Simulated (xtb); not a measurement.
# GFN0-xTB run of YSiH4O2F (SMILES [OH][Y]([F])[O][SiH3])

Aim: the vertical singlet–triplet gap of YSiH4O2F at GFN0-xTB, from 2 runs. 

The results are computed with xtb 6.7.1.

5 further runs of the same task are left out: 3 for a known fault of the program, 2 set aside as unsound or not needed.

## Step 1: The structure to begin with

YSiH4O2F: 9 atoms, total charge 0, spin state singlet. As SMILES, `[OH][Y]([F])[O][SiH3]`. Geometry: a GFN2-xTB relaxation, a rough one for these elements and not checked as a minimum. This is one conformer, not always the lowest.

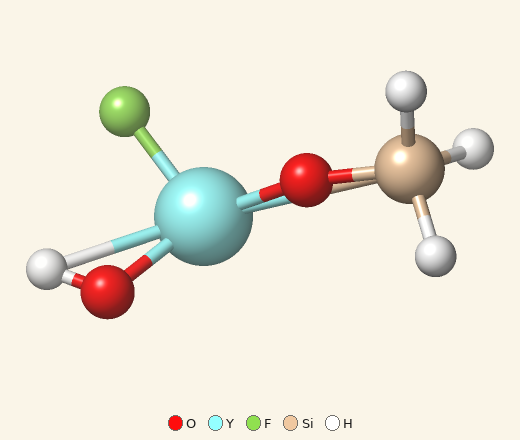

Viewed from a chosen angle; oxygen red, yttrium teal, fluorine green, silicon light orange, hydrogen white.

## Step 2: Energy and gradient at GFN0-xTB

mol.xyz

```xyz
9

O     -1.71504000     1.91711000     1.28274000
Y      0.09878000     1.30560000     0.88389000
F      0.61211000     0.93122000     2.71668000
O      0.22704000    -0.29733000    -0.23663000
Si     0.56174000    -1.29876000    -1.46243000
H     -1.78350000     2.14439000     2.22524000
H      1.95562000    -1.03350000    -1.87648000
H     -0.35845000    -1.00289000    -2.57091000
H      0.40170000    -2.66584000    -0.96211000
```

The run is started by

```bash
$ xtb mol.xyz --gfn 0 --grad --parallel 1 > mol.out 2> xtb.err
```

The program printed (excerpt; [...] marks lines left out):

```text
* xtb version 6.7.1
[...]
          :  # basis functions                  40          :
[...]
          :  # electrons                        30          :
[...]
 Zeroth order Hamiltonian       ...        0 min,  0.000 sec ( 10.767%)
[...]
         ::                     SUMMARY                     ::
         :::::::::::::::::::::::::::::::::::::::::::::::::::::
         :: total energy             -15.712653388946 Eh    ::
         :: gradient norm              0.036228470325 Eh/a0 ::
         :: HOMO-LUMO gap              3.727952876973 eV    ::
         ::.................................................::
         :: H0 energy                -15.551506143167 Eh    ::
         :: repulsion energy           0.084013677799 Eh    ::
         :: electrostat energy        -0.243240895839 Eh    ::
         :: -> Gsolv                   0.000000000000 Eh    ::
         ::    -> Gsasa                0.000000000000 Eh    ::
         ::    -> Gshift               0.000000000000 Eh    ::
         :: dispersion energy         -0.001920027739 Eh    ::
         :: short-range corr.         -0.000000000000 Eh    ::
         :: add. restraining           0.000000000000 Eh    ::
         :: total charge              -0.000000000000 e     ::
         :::::::::::::::::::::::::::::::::::::::::::::::::::::
[...]
        15        2.0000           -0.4323207             -11.7640 (HOMO)
        16                         -0.2953209              -8.0361 (LUMO)
[...]
     #   Z          covCN         q      C6AA      α(0)
     1   8 O        1.493    -0.716    28.088     7.158
     2  39 Y        2.566     0.976   227.602    33.716
     3   9 F        0.629    -0.299    12.386     4.058
     4   8 O        1.459    -0.685    27.353     7.060
     5  14 Si       3.761     0.620   133.174    21.316
     6   1 H        1.120     0.343     0.592     1.201
     7   1 H        0.914    -0.088     5.160     3.553
     8   1 H        0.916    -0.079     4.867     3.451
     9   1 H        0.918    -0.071     4.659     3.376
[...]
     #   Z sym  total        # sym  WBO       # sym  WBO       # sym  WBO
 ---------------------------------------------------------------------------
     1   8 O    1.605 --     6 H    0.982     2 Y    0.602
     2  39 Y    1.800 --     1 O    0.602     3 F    0.585     4 O    0.542
     3   9 F    0.603 --     2 Y    0.585
     4   8 O    1.975 --     5 Si   1.374     2 Y    0.542
     5  14 Si   4.078 --     4 O    1.374     9 H    0.889     8 H    0.885
                             7 H    0.880
     6   1 H    0.988 --     1 O    0.982
     7   1 H    0.909 --     5 Si   0.880
     8   1 H    0.911 --     5 Si   0.885
     9   1 H    0.911 --     5 Si   0.889
 ---------------------------------------------------------------------------
[...]
          | TOTAL ENERGY              -15.712653388946 Eh   |
          | GRADIENT NORM               0.036228470325 Eh/α |
          | HOMO-LUMO GAP               3.727952876973 eV   |
           -------------------------------------------------
[...]
```

Standard error:

```text
normal termination of xtb
```

It took 0.043 s on 1 thread of Intel Xeon Platinum 8488C (Sapphire Rapids), shared host.

## Step 3: The triplet at the same level

xcontrol

```
$chrg 0
$spin 2
$end
```

coord

```
$coord
     -3.240955892778      3.622812850781      2.424027289102  o
      0.186667146591      2.467226428311      1.670310024295  y
      1.156720258145      1.759750761774      5.133781168248  f
      0.429043419335     -0.561872268635     -0.447165892870  o
      1.061534753247     -2.454300701619     -2.763592176436  si
     -3.370326543270      4.052309804386      4.205094161562  h
      3.695586203841     -1.953031949801     -3.546033278338  h
     -0.677372329372     -1.895187433126     -4.858315791062  h
      0.759102984262     -5.037707492072     -1.818124401764  h
$end
```

The run is started by

```bash
$ xtb coord --grad --json --gfn 0 --input xcontrol > coord.out 2> xtb.err
```

The program printed (excerpt; [...] marks lines left out):

```text
* xtb version 6.7.1
[...]
          :  # basis functions                  40          :
[...]
          :  # electrons                        30          :
[...]
 Zeroth order Hamiltonian       ...        0 min,  0.000 sec ( 10.538%)
[...]
         ::                     SUMMARY                     ::
         :::::::::::::::::::::::::::::::::::::::::::::::::::::
         :: total energy             -15.576586921892 Eh    ::
         :: gradient norm              0.044108254099 Eh/a0 ::
         :: HOMO-LUMO gap              1.355826592375 eV    ::
         ::.................................................::
         :: H0 energy                -15.415439676112 Eh    ::
         :: repulsion energy           0.084013677796 Eh    ::
         :: electrostat energy        -0.243240895838 Eh    ::
         :: -> Gsolv                   0.000000000000 Eh    ::
         ::    -> Gsasa                0.000000000000 Eh    ::
         ::    -> Gshift               0.000000000000 Eh    ::
         :: dispersion energy         -0.001920027739 Eh    ::
         :: short-range corr.         -0.000000000000 Eh    ::
         :: add. restraining           0.000000000000 Eh    ::
         :: total charge              -0.000000000000 e     ::
         :::::::::::::::::::::::::::::::::::::::::::::::::::::
[...]
        16        1.0000           -0.2953209              -8.0361 (HOMO)
        17                         -0.2454952              -6.6803 (LUMO)
[...]
     #   Z          covCN         q      C6AA      α(0)
     1   8 o        1.493    -0.716    28.088     7.158
     2  39 y        2.566     0.976   227.602    33.716
     3   9 f        0.629    -0.299    12.386     4.058
     4   8 o        1.459    -0.685    27.353     7.060
     5  14 si       3.761     0.620   133.174    21.316
     6   1 h        1.120     0.343     0.592     1.201
     7   1 h        0.914    -0.088     5.160     3.553
     8   1 h        0.916    -0.079     4.867     3.451
     9   1 h        0.918    -0.071     4.659     3.376
[...]
          | TOTAL ENERGY              -15.576586921892 Eh   |
          | GRADIENT NORM               0.044108254099 Eh/α |
          | HOMO-LUMO GAP               1.355826592375 eV   |
           -------------------------------------------------
[...]
```

Standard error:

```text
normal termination of xtb
```

It took 0.047 s on 1 thread of Intel Xeon Platinum 8488C (Sapphire Rapids), shared host.

## Step 4: Results

At GFN0-xTB:

| quantity | value |
| --- | --- |
| singlet: total energy | -15.71265 Eh |
| singlet: dipole moment | 8.17 D |
| singlet: HOMO energy | -11.76 eV |
| singlet: LUMO energy | -8.04 eV |
| singlet: HOMO–LUMO gap | 3.73 eV |
| singlet: dispersion energy | -5.04 kJ/mol |
| singlet: largest force on an atom | 1.041 eV/Å |
| singlet: mean polarisability (D4 model) | 84.9 bohr³ |
| triplet: total energy | -15.57659 Eh |
| triplet: dipole moment | 8.39 D |
| triplet: HOMO energy (partly filled) | -8.04 eV |
| triplet: LUMO energy | -6.68 eV |
| triplet: dispersion energy | -5.04 kJ/mol |
| triplet: largest force on an atom | 1.427 eV/Å |
| triplet: mean polarisability (D4 model) | 84.9 bohr³ |
| vertical energy of the triplet above the singlet | 3.703 eV |

What this shows: The method runs without spin polarisation, so open shells lack the exchange term that lowers high spin: such gaps come out too high and can have the wrong sign. The largest force (singlet) is 1.04 eV/Å: the shape isn't a stationary point for this species at this level. At this shape the triplet lies 3.70 eV (85 kcal/mol) above the singlet.
